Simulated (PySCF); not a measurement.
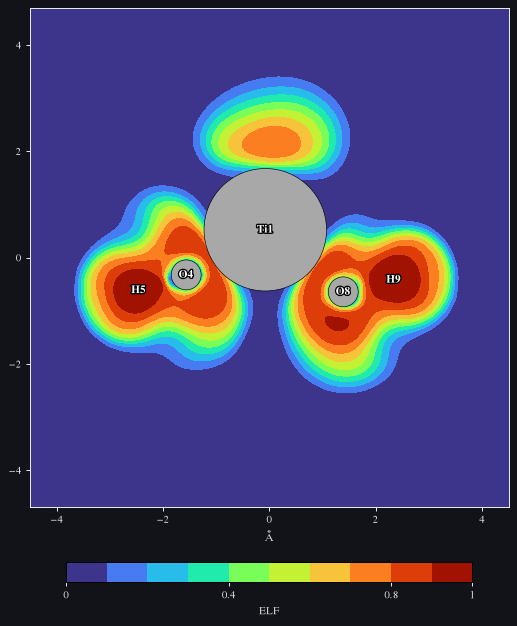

Figure 1: H4O4Ti (charge +1, doublet). ELF on the plane of atoms O4, Ti1 and O8. Grey discs cover the atomic cores.

Geometry: PBE0-D3(BJ)/def2-SVP.

Theory: DFT single point, gas phase, functional PBE0 (PySCF 2.14.0, density-fitted response routines).

The calculation's input:

```
{"job": {"kind": "sp", "xc": "PBE0", "basis": "ma-def2-SVP", "d3": "d3bj", "grid": 2}, "charge": 1, "multiplicity": 2}
Ti     0.182107     0.058596     0.150703
O     -0.137102     0.187733     1.829359
H     -0.023260     0.314606     2.782878
O      1.793714     0.243730    -0.399964
H      2.754210     0.363422    -0.435179
O     -1.137918     0.912033    -0.868248
H     -1.137440     1.093184    -1.827098
O     -0.706504    -1.323988    -0.751587
H     -1.575123    -1.713957    -0.536848
```

Run with:

```sh
OMP_NUM_THREADS=1 python redox_run.py task.json out
```

Question: What do the fields say about this system?

Answer: Atoms in the plane: Ti, O and H. Ti–O (1.71 Å): the ELF peaks at about 0.80 in the valence shell of O, 0.5 Å from its nucleus, and drops to about 0.20 between the two atoms. O–H (0.97 Å): the ELF climbs to about 1 towards the hydrogen, as it does in any bond to H (an ordinary covalent bond to hydrogen). Ti–O (1.87 Å): the ELF peaks at about 0.85 in the valence shell of O, 0.6 Å from its nucleus, and drops to about 0.20 between the two atoms.

Time and hardware: the PySCF run behind this (9 atoms in its input, one SCF iteration) needed 56 s (wall time) on one thread of Intel Xeon 6975P-C, with a peak memory of 0.63 GiB. The host was shared with other jobs, which can slow a run.
